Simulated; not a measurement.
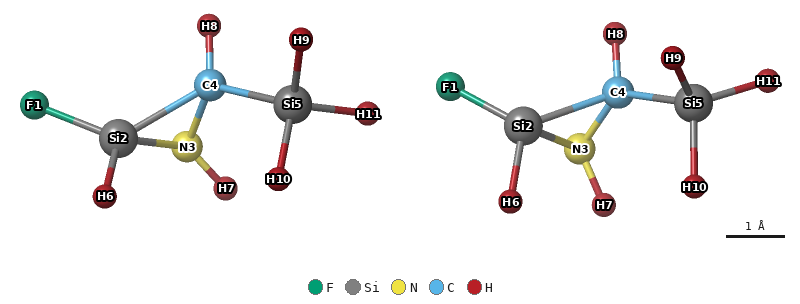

Two geometries of CH6FNSi2 (coarse preliminary run), drawn at one scale. One is the start of a relaxation, the other its converged end. Style: ball-and-stick. Shown at a tilt.

Method: RKS PBE-D4/def2-SVP. Settings: force threshold 0.03 eV/Å; at most 200 steps.

**Which geometry has the lower energy?**

The left one is the relaxed one. The start comes from a force field. H7 moves most after the best rigid fit: 0.73 Å. Largest moves by element: H 0.73 Å, F 0.42 Å, Si 0.30 Å, C 0.27 Å, N 0.17 Å. Among the contacts that change: N3–C4 1.384 → 1.526 Å, Si5–H11 1.443 → 1.510 Å, C4–Si5 1.837 → 1.887 Å, N3–H7 1.074 → 1.024 Å. Bond angles that change, for instance: Si2–N3–H7 108.2° → 134.6°, N3–Si2–H6 103.6° → 124.8°, F1–Si2–N3 103.8° → 116.8°. Among other motions, torsion angles change about C4–Si5 by about 35°. Over 9 accepted moves (10 points after the start) the energy falls by 24.8 kcal/mol. Largest force component: 5.4 eV/Å at the start, 0.027 eV/Å at the end. The line search rejected the trial step at point 5 of the run, counted from 0. Cost: 16 s on 4 threads of Arm Neoverse V2, with other jobs on the host.
